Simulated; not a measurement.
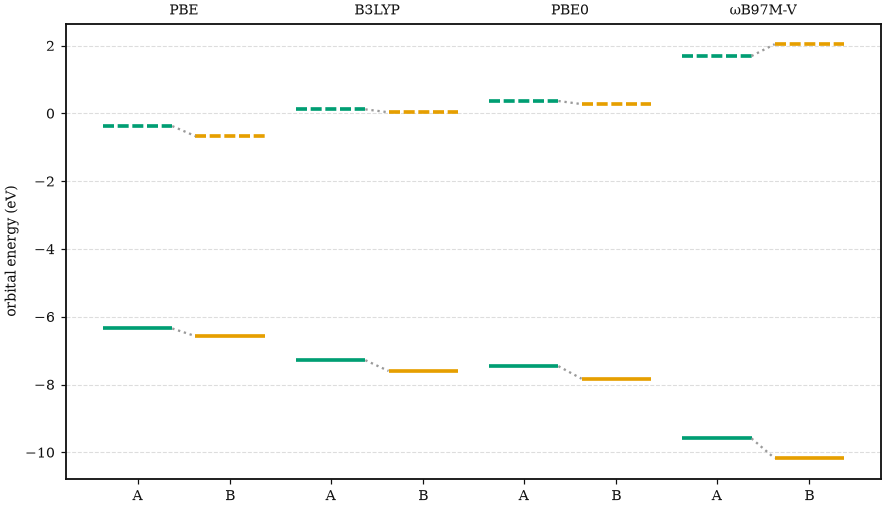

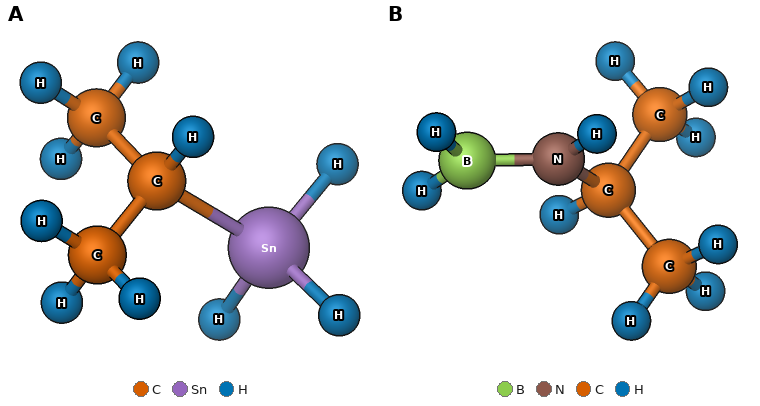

One change: A, C₃H₁₀Sn (SMILES C[CH](C)[SnH3]), becomes B, C₃H₁₀BN (SMILES BNC(C)C). SnH₃ on C is replaced by BNH₃ (bound through N). HOMO (solid) and LUMO (dashed) computed in def2-TZVPP at PBE0-D4/def2-TZVP geometries, both minima by their frequencies, gas phase. Empty levels above zero depend strongly on the basis.

**What does the change do to HOMO and LUMO?**

PBE: the HOMO falls by 0.23 eV, the LUMO falls by 0.30 eV, and the separation goes from 5.97 to 5.90 eV. B3LYP: the HOMO falls by 0.32 eV, the LUMO falls by 0.09 eV, and the separation goes from 7.40 to 7.63 eV. PBE0: the HOMO falls by 0.37 eV, the LUMO falls by 0.09 eV, and the separation goes from 7.82 to 8.10 eV. ωB97M-V: the HOMO falls by 0.59 eV, the LUMO rises by 0.35 eV, and the separation goes from 11.28 to 12.21 eV.

**Do the functionals agree on the effect?**

Not on every direction; the HOMO shift lies between −0.59 and −0.23 eV and the LUMO shift between −0.30 and 0.35 eV, while the separations themselves differ by up to 6.3 eV between functionals.

Caveats: core potentials past krypton; spin-orbit coupling is left out, and with Sn it can shift these values; one conformer of each flexible molecule.
